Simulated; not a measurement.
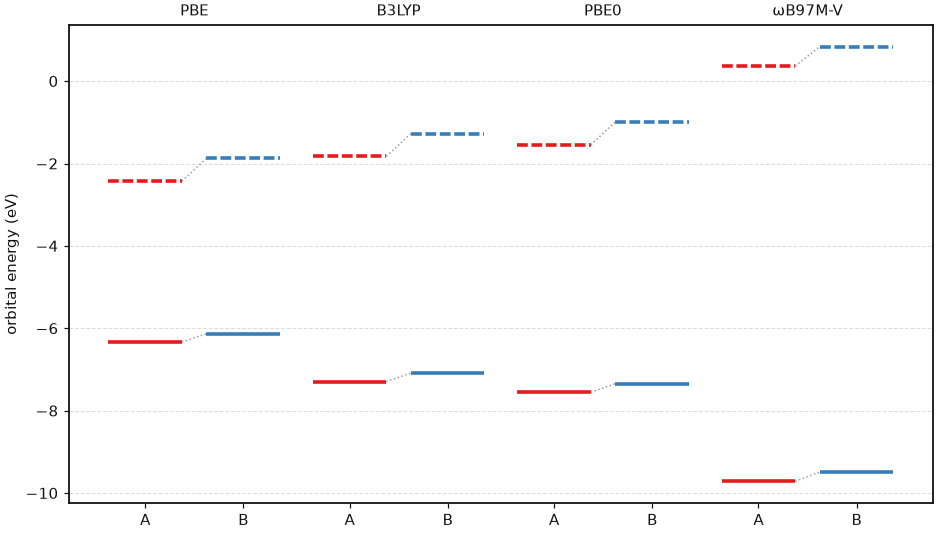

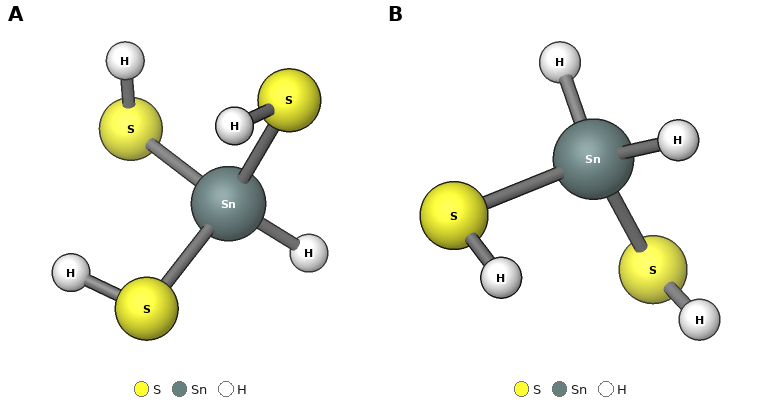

One change: A, SnH₄S₃ (SMILES [SH][SnH]([SH])[SH]), becomes B, SnH₄S₂ (SMILES [SH][SnH2][SH]). SH on Sn is replaced by H. HOMO (solid) and LUMO (dashed) computed in def2-TZVPP at PBE0-D4/def2-TZVP geometries, both minima by their frequencies, gas phase. Empty levels above zero depend strongly on the basis.

What does the change do to HOMO and LUMO?

PBE: the HOMO rises by 0.20 eV, the LUMO rises by 0.55 eV, and the separation goes from 3.91 to 4.26 eV. B3LYP: the HOMO rises by 0.21 eV, the LUMO rises by 0.55 eV, and the separation goes from 5.47 to 5.81 eV. PBE0: the HOMO rises by 0.21 eV, the LUMO rises by 0.56 eV, and the separation goes from 6.01 to 6.35 eV. ωB97M-V: the HOMO rises by 0.22 eV, the LUMO rises by 0.47 eV, and the separation goes from 10.08 to 10.33 eV.

Do the functionals agree on the effect?

They agree on the direction for both levels; the HOMO shift lies between 0.20 and 0.22 eV and the LUMO shift between 0.47 and 0.56 eV, while the separations themselves differ by up to 6.2 eV between functionals.

Known limits of this run: core potentials past krypton; spin-orbit coupling is left out, and with Sn it can shift these values.
